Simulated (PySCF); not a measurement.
# CH4B2F2: core-level calculation

CH4B2F2, SMILES BCB(F)F, computed with delta-SCF UKS SCAN, pcX-1 on the ionised atom, pcseg-1 elsewhere, spin-free X2C (PySCF 2.14.0).

Figures and captions count atoms from 1; the log counts them from 0 in places.

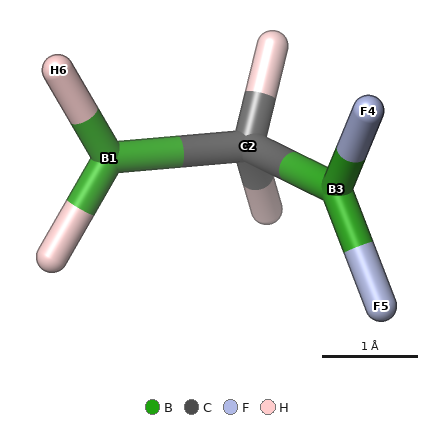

*The structure (stick view, seen at a tilt; atoms are numbered from 1 in the order of the input).*

Bond lengths as drawn: B–C 1.56 Å, B–F 1.32 Å, B–H 1.21 Å and C–H 1.10 Å.

**The input**
```
{"job": {"kind": "xps", "basis": "pcX-1"}, "charge": 0, "multiplicity": 1}
B      0.798734     0.560282     0.871179
C      0.466400    -0.270206    -0.403320
B     -1.093140    -0.321308    -0.509824
F     -1.807705    -1.201805     0.168341
F     -1.770567     0.519866    -1.269906
H      0.907132     0.020905     1.947729
H      0.903673     1.763535     0.806665
H      0.817226    -1.309590    -0.305935
H      0.846516     0.213104    -1.315816
```

The first line tells a small driver script what to run in PySCF; the rest is the geometry in Å.

Launch command:
```bash
OMP_NUM_THREADS=1 python <driver script> task.json out
```

**Output**
```
ground state, core basis on atom 0 (B), 100 functions
  cycle   1  E = -289.97402049  |g| = 6.50e-01
  cycle   2  E = -289.88776274  |g| = 9.81e-01
  cycle   3  E = -290.05265337  |g| = 1.02e-01
  cycle   4  E = -290.05484950  |g| = 2.17e-02
  cycle   5  E = -290.05497279  |g| = 3.28e-03
  cycle   6  E = -290.05497406  |g| = 9.63e-04
  cycle   7  E = -290.05497403  |g| = 4.68e-04
  E(ground) = -290.04894940 Eh
hole in B 1s of atom 0
  cycle   1  E = -282.42748917  |g| = 1.15e+00
  cycle   2  E = -280.05768605  |g| = 2.03e+00
  cycle   3  E = -282.57590546  |g| = 7.95e-01
[... 44 cycles left out ...]
  cycle   5  E = -290.05446972  |g| = 4.52e-04
  E(ground) = -290.04959299 Eh
hole in F 1s of atom 3
  cycle   1  E = -263.68685969  |g| = 2.57e+00
  cycle   2  E = -263.65750101  |g| = 2.06e+00
  cycle   3  E = -264.48951517  |g| = 4.14e-01
  cycle   4  E = -264.49945473  |g| = 3.71e-01
  cycle   5  E = -264.54526941  |g| = 4.87e-02
  cycle   6  E = -264.54605662  |g| = 2.27e-02
  cycle   7  E = -264.54633651  |g| = 2.22e-03
  cycle   8  E = -264.54633752  |g| = 7.51e-04
  cycle   9  E = -264.54633786  |g| = 3.06e-04
  E(ion) = -264.54855289 Eh   <S^2> = 0.7559   hole on atom = 1.000   binding energy = 693.919 eV
```

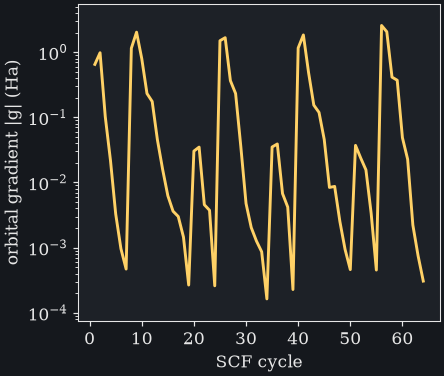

*Convergence of the self-consistent field: orbital gradient |g| against the SCF cycle.*

All cycles printed in the log are drawn one after another.

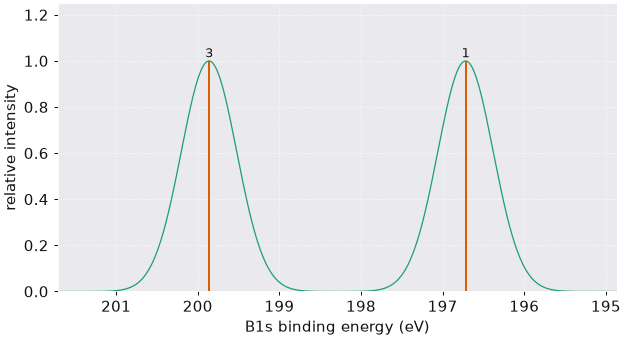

*B1s binding energies by ΔSCF of the atoms computed, labelled by atom number, with a Gaussian envelope of 0.8 eV full width.*

They run from 196.72 eV (atom 1) to 199.86 eV (atom 3).

**Summary**

```tsv
quantity	value
outcome	converged
hardware	1 CPU thread, shared host
wall time	11 s
peak memory	0.45 GiB
```

Hardware: one thread of Arm Neoverse V2. The machine was shared with other jobs.
